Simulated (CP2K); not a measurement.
# AgCIO (Ag(CO)I) at PM6

Aim: the vertical ionisation energy of AgCIO (Ag(CO)I) at PM6, from 2 runs. 

Program for the calculation: CP2K 2026.2.

4 further runs of the same task are left out: 2 that didn't finish, 2 set aside as unsound or not needed.

### 1 The molecule

AgCIO has 4 atoms, charge 0, and is taken as a singlet. SMILES: `[O+]#[C-]->[Ag][I]`. The shape comes from GFN2-xTB, which is rough for such elements, and wasn't checked as a minimum.

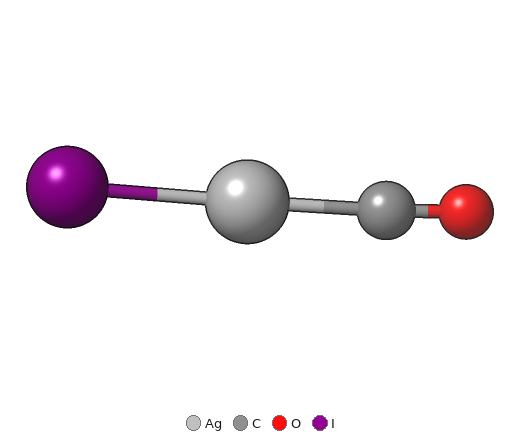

Viewed from a chosen angle; silver light grey, carbon grey, oxygen red, iodine purple.

### 2 Energy and gradient at PM6

mol.inp reads:

```
&FORCE_EVAL
  METHOD Quickstep
  &DFT
    &QS
      METHOD PM6
      EPS_DEFAULT 1.0E-10
      &SE
        &COULOMB
          CUTOFF [angstrom] 50
          RC_RANGE [angstrom] 0
        &END COULOMB
        &EXCHANGE
          CUTOFF [angstrom] 50
          RC_RANGE [angstrom] 0
        &END EXCHANGE
      &END SE
    &END QS
    &POISSON
      PERIODIC NONE
      POISSON_SOLVER ANALYTIC
    &END POISSON
    # self-consistent field
    &SCF
      SCF_GUESS ATOMIC
      EPS_SCF 1.0E-06
      MAX_SCF 50
      &OT
        MINIMIZER DIIS
        PRECONDITIONER FULL_ALL
      &END OT
      &OUTER_SCF
        EPS_SCF 1.0E-06
        MAX_SCF 8
      &END OUTER_SCF
    &END SCF
    # extra output
    &PRINT
      &MOMENTS
        PERIODIC F
        REFERENCE COM
        MAX_MOMENT 1
      &END MOMENTS
      &MO_CUBES
        NLUMO 5
        NHOMO -1
        WRITE_CUBE F
      &END MO_CUBES
      &HIRSHFELD OFF
      &END HIRSHFELD
    &END PRINT
  &END DFT
  &SUBSYS
    &CELL
      ABC 8.1 8 13.6
      PERIODIC NONE
    &END CELL
    &COORD
      UNIT bohr
      Ag    -0.0472998     0.0357158    -1.1887322
      C     -0.0358859     0.0243208     2.5272063
      O      0.0588272    -0.0461660     4.6615386
      I      0.0243586    -0.0138706    -6.0000127
    &END COORD
    &TOPOLOGY
      &CENTER_COORDINATES
      &END CENTER_COORDINATES
    &END TOPOLOGY
  &END SUBSYS
  &PRINT
    &FORCES ON
    &END FORCES
  &END PRINT
&END FORCE_EVAL

&GLOBAL
  PROJECT_NAME mol
  RUN_TYPE ENERGY_FORCE
  PRINT_LEVEL MEDIUM
&END GLOBAL
```

Run with:

```
$ OMP_NUM_THREADS=1 cp2k.psmp -i mol.inp -o mol.out
```

The log of the run:

```text
CP2K| version string:                                       CP2K version 2026.2
[...]
 GLOBAL| Method name                                                        CP2K
[...]
 GLOBAL| Run type                                                   ENERGY_FORCE
[...]
                             - Atoms:                                          4
[...]
                             - Spherical basis functions:                     26
[...]
 Number of electrons:                                                         28
[...]
     1 OT DIIS     0.15E+00    0.0     0.25350995       -31.1528687883 -3.12E+01
[...]
     5 OT DIIS     0.15E+00    0.0     0.00000057       -33.2590719629 -5.15E-10
  *** SCF run converged in     5 steps ***
  Core-core repulsion energy [eV]:                           1088.47742463221789
  Core Hamiltonian energy [eV]:                             -1483.45897856539659
  Two-electron integral energy [eV]:                        -1020.08763992664842
  Electronic energy [eV]:                                   -1993.50279852872063
  Total energy [eV]:                                         -905.02537389650286
  Atomic reference energy [eV]:                               907.45334495120903
  Heat of formation [kcal/mol]:                                55.99034707762320
[...]
 SE_DIPOLE| Moment [Debye]          0.05025762      -0.03246640      -6.86402323
 SE_DIPOLE| Derivative [a.u.]       0.00000000       0.00000000       0.00000000
 *** WARNING in qs_scf_post_se.F:140 :: Printing of MO cube files not ***
 *** implemented for Semi-Empirical method.                           ***
 ENERGY| Total FORCE_EVAL ( QS ) energy [hartree]            -33.259071962969962
 FORCES| Atomic forces [hartree/bohr]
 FORCES|   Atom     x               y               z               |f|
 FORCES|      1 -5.38115069E-04  4.49640028E-04 -7.44071465E-02   7.44104508E-02
 FORCES|      2  6.44424040E-04 -5.11883094E-04  5.43608125E-02   5.43670418E-02
 FORCES|      3 -3.44624230E-05  1.28424997E-05  1.39517685E-02   1.39518170E-02
 FORCES|      4 -7.18465474E-05  4.94005664E-05  6.09456554E-03   6.09518921E-03
 FORCES| Sum     0.00000000E+00  9.54097912E-18  5.55111512E-17
 FORCES| Total atomic force                                       5.63251116E-17
[...]
```

Run time: 0.73 s. Hardware: 1 thread of Arm Neoverse V1, shared host.

### 3 The doublet cation

job.inp reads:

```
&GLOBAL
  PROJECT job
  RUN_TYPE ENERGY_FORCE
  PRINT_LEVEL MEDIUM
&END GLOBAL
&FORCE_EVAL
  METHOD Quickstep
  &DFT
    CHARGE 1
    MULTIPLICITY 2
    UKS T
    &QS
      METHOD PM6
      EPS_DEFAULT 1.0E-10
      &SE
        &COULOMB
          CUTOFF [angstrom] 50
          RC_RANGE [angstrom] 0
        &END COULOMB
        &EXCHANGE
          CUTOFF [angstrom] 50
          RC_RANGE [angstrom] 0
        &END EXCHANGE
      &END SE
    &END QS
    # isolated system
    &POISSON
      PERIODIC NONE
      POISSON_SOLVER ANALYTIC
    &END POISSON
    # SCF settings
    &SCF
      SCF_GUESS ATOMIC
      EPS_SCF 1.0E-06
      MAX_SCF 50
      &OT ON
        MINIMIZER DIIS
        PRECONDITIONER FULL_ALL
      &END OT
      &OUTER_SCF
        EPS_SCF 1.0E-06
        MAX_SCF 10
      &END OUTER_SCF
    &END SCF
    &PRINT
      &MOMENTS
        PERIODIC F
        REFERENCE COM
        MAX_MOMENT 1
      &END MOMENTS
      &MO_CUBES
        NLUMO 5
        NHOMO -1
        WRITE_CUBE F
      &END MO_CUBES
      &HIRSHFELD OFF
      &END HIRSHFELD
    &END PRINT
  &END DFT
  # structure
  &SUBSYS
    # vacuum box
    &CELL
      ABC [angstrom] 8.1 8 13.6
      PERIODIC NONE
    &END CELL
    &COORD
      UNIT bohr
      Ag    -0.0472998     0.0357158    -1.1887322
      C     -0.0358859     0.0243208     2.5272063
      O      0.0588272    -0.0461660     4.6615386
      I      0.0243586    -0.0138706    -6.0000127
    &END COORD
    &TOPOLOGY
      &CENTER_COORDINATES
      &END CENTER_COORDINATES
    &END TOPOLOGY
  &END SUBSYS
  # extra output
  &PRINT
    &FORCES ON
    &END FORCES
  &END PRINT
&END FORCE_EVAL
```

Run with:

```
$ OMP_NUM_THREADS=1 cp2k.psmp job.inp > job.out
```

The log of the run:

```text
CP2K| version string:                                       CP2K version 2026.2
[...]
 GLOBAL| Method name                                                        CP2K
[...]
 GLOBAL| Run type                                                   ENERGY_FORCE
[...]
                             - Atoms:                                          4
[...]
                             - Spherical basis functions:                     26
[...]
 Number of electrons:                                                         14
[...]
     1 OT DIIS     0.15E+00    0.0     0.10788627       -30.8929075849 -3.09E+01
[...]
    37 OT DIIS     0.15E+00    0.0     0.00000054       -32.9416939464 -1.15E-09
  *** SCF run converged in    37 steps ***
  Core-core repulsion energy [eV]:                           1088.47742463221789
  Core Hamiltonian energy [eV]:                             -1434.30853184837815
  Two-electron integral energy [eV]:                        -1101.11594328901583
  Electronic energy [eV]:                                   -1984.86650349288630
  Total energy [eV]:                                         -896.38907886066829
  Atomic reference energy [eV]:                               907.45334495120903
  Heat of formation [kcal/mol]:                               255.14805762110709
[...]
 SE_DIPOLE| Moment [Debye]          0.03262741      -0.02098346      -4.87994821
 SE_DIPOLE| Derivative [a.u.]       0.00000000       0.00000000       0.00000000
 *** WARNING in qs_scf_post_se.F:140 :: Printing of MO cube files not ***
 *** implemented for Semi-Empirical method.                           ***
 ENERGY| Total FORCE_EVAL ( QS ) energy [hartree]            -32.941693946466295
 FORCES| Atomic forces [hartree/bohr]
 FORCES|   Atom     x               y               z               |f|
 FORCES|      1 -7.59226155E-04  5.93957929E-04 -5.44802068E-02   5.44887341E-02
 FORCES|      2  1.35711177E-03 -1.03109560E-03  5.44553157E-02   5.44819816E-02
 FORCES|      3 -6.66210568E-04  4.81370806E-04  5.62463087E-03   5.68436688E-03
 FORCES|      4  6.83249555E-05 -4.42331350E-05 -5.59973970E-03   5.60033120E-03
 FORCES| Sum    -1.73472348E-18 -1.30104261E-17  1.66533454E-16
 FORCES| Total atomic force                                       1.67049908E-16
[...]
```

It took 1.8 s on 1 thread of Arm Neoverse V1, shared host.

### 4 Results

At PM6:

| quantity | value |
| --- | --- |
| singlet AgCIO: total energy | -33.25907 Eh |
| singlet AgCIO: dipole moment | 6.86 D |
| singlet AgCIO: heat of formation at this unrelaxed shape | 56.0 kcal/mol |
| singlet AgCIO: largest force on an atom | 3.826 eV/Å |
| doublet cation: total energy | -32.94169 Eh |
| doublet cation: heat of formation at this unrelaxed shape | 255.1 kcal/mol |
| doublet cation: largest force on an atom | 2.802 eV/Å |
| vertical ionisation energy (to the doublet cation) | 8.636 eV |

In words: The vertical ionisation energy comes to 8.64 eV (199 kcal/mol). The largest force (singlet AgCIO) is 3.83 eV/Å: the shape isn't a stationary point for this species at this level.
